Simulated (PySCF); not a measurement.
Atomic calculation for Ce⁺

Ce⁺, configuration 1s2 2s2 2p6 3s2 3p6 3d10 4s2 4p6 4d10 5s2 5p6 5d3, multiplicity 4. Computed at this level: unrestricted BLYP, ANO-RCC-VTZP, spin-free X2C-1e, Gaussian nucleus (PySCF).

### Input
```python
from pyscf import gto, scf, dft, mp, cc
import basis_set_exchange as bse
mol = gto.M(atom="Ce 0 0 0", charge=1, spin=3, symmetry="D2h",
            basis=gto.basis.parse(bse.get_basis("ANO-RCC-VTZP", elements=["Ce"], fmt="nwchem")),
            nucmod="G")
mf = dft.UKS(mol, xc="BLYP").sfx2c1e()
mf.irrep_nelec = {'Ag': (9, 9), 'B1g': (3, 2), 'B2g': (3, 2), 'B3g': (3, 2), 'B1u': (4, 4), 'B2u': (4, 4), 'B3u': (4, 4)}
mf.kernel()
```

The script is an equivalent of what the driver set up; the driver started from orbitals of its own, so the log can be shorter than this script's would be, and it computed the properties (radii, ⟨L²⟩, response) afterwards. It held the occupations shell by shell, which the script's counts by irreducible representation don't always enforce.

Hardware: 1 CPU thread, shared host.

### Output (extracts)
```
damping factor = 0
level_shift factor = 0
DIIS = <class 'pyscf.scf.diis.CDIIS'>
diis_start_cycle = 1
diis_space = 10
diis_damp = 0
SCF conv_tol = 1e-09
SCF conv_tol_grad = None
number electrons alpha = 30  beta = 27
XC functionals = BLYP
    A. D. Becke.,  Phys. Rev. A 38, 3098 (1988)
    C. Lee, W. Yang, and R. G. Parr.,  Phys. Rev. B 37, 785 (1988)
    B. Miehlich, A. Savin, H. Stoll, and H. Preuss.,  Chem. Phys. Lett. 157, 200 (1989)
cycle= 1 E= -8859.32627192505  delta_E= -0.0101  |g|= 0.0328  |ddm|= 0.0976
cycle= 2 E= -8859.32637423883  delta_E= -0.000102  |g|= 0.0294  |ddm|= 0.0418
cycle= 3 E= -8859.32666274899  delta_E= -0.000289  |g|= 0.00102  |ddm|= 0.0206
cycle= 4 E= -8859.32666300376  delta_E= -2.55e-07  |g|= 0.000205  |ddm|= 0.000601
cycle= 5 E= -8859.32666302536  delta_E= -2.16e-08  |g|= 3.56e-05  |ddm|= 0.000253
cycle= 6 E= -8859.32666302618  delta_E= -8.19e-10  |g|= 1.72e-06  |ddm|= 4.68e-05
converged SCF energy = -8859.32666302618  <S^2> = 3.7522634  2S+1 = 4.0011315
```

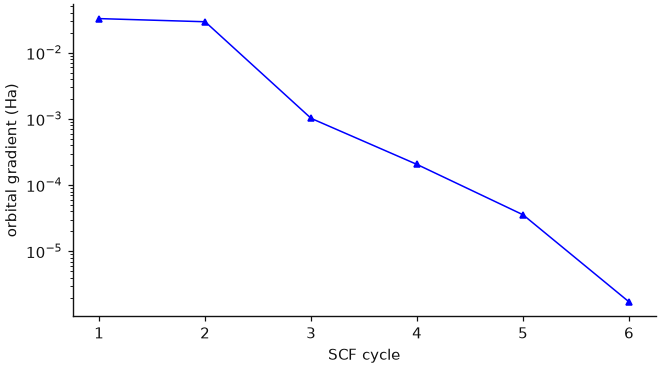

*Convergence: orbital gradient against the SCF cycle.*

The residual falls at every step. It goes from 0.033 to 1.7×10⁻⁶ in 6 steps.

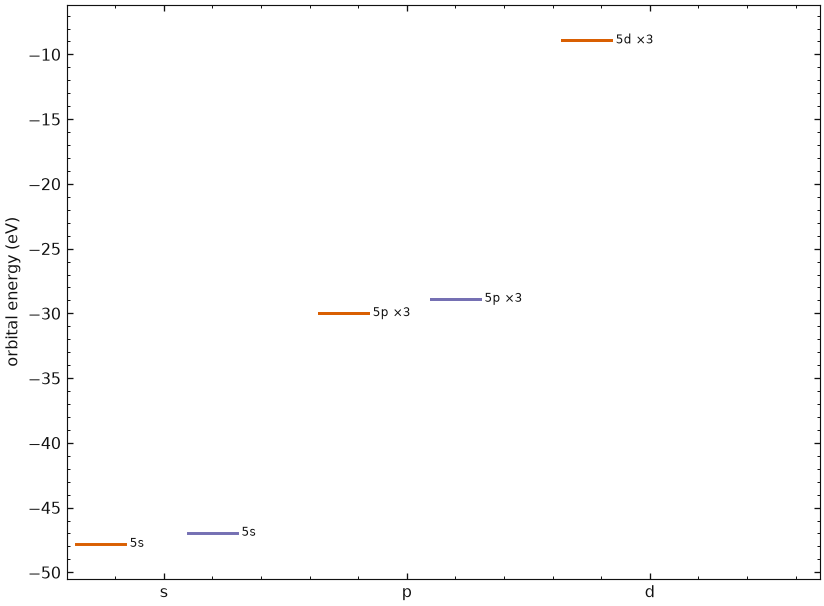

*Orbital energies of the mean field, from the top down to −47.8 eV, by angular momentum, α spin at the left of each column and β at the right; ×n counts the orbitals under one label. Empty levels that the record names by l alone aren't drawn.*

The highest filled orbital is 5d α at −8.88 eV, the lowest empty one f α at −15.4 eV.

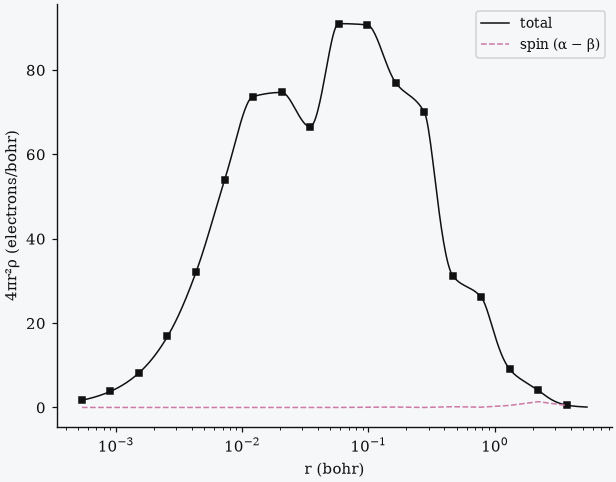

*Spherically averaged radial density 4πr²ρ of the mean field and its spin part; markers are the stored points, which are sparse, and the line is a monotone interpolation between them.*

The largest stored value is 91.0 electrons/bohr at r = 0.058 bohr. Root-mean-square radii of the shells: 4s 0.675, 4p 0.716, 4d 0.795, 5s 1.58, 5p 1.83, 5d 2.88 bohr.

### Key numbers

- outcome: converged
- total energy: −8859.3267 hartree
- ⟨S²⟩: 3.752
- ⟨L²⟩: 12.02
- SCF iterations: 6
- CPU time: 53 s (integrals apart)

### Remarks

The driver held the occupations shell by shell, and empty f levels lie below the filled 5d. Radii and densities are those of the two-component orbitals, without the picture-change correction, so the innermost s shells come out slightly too small (about 1 % for 1s near Z = 40, more for heavier atoms). This is not the ground configuration of the species. To bear in mind: unstable response matrix: no polarizability.
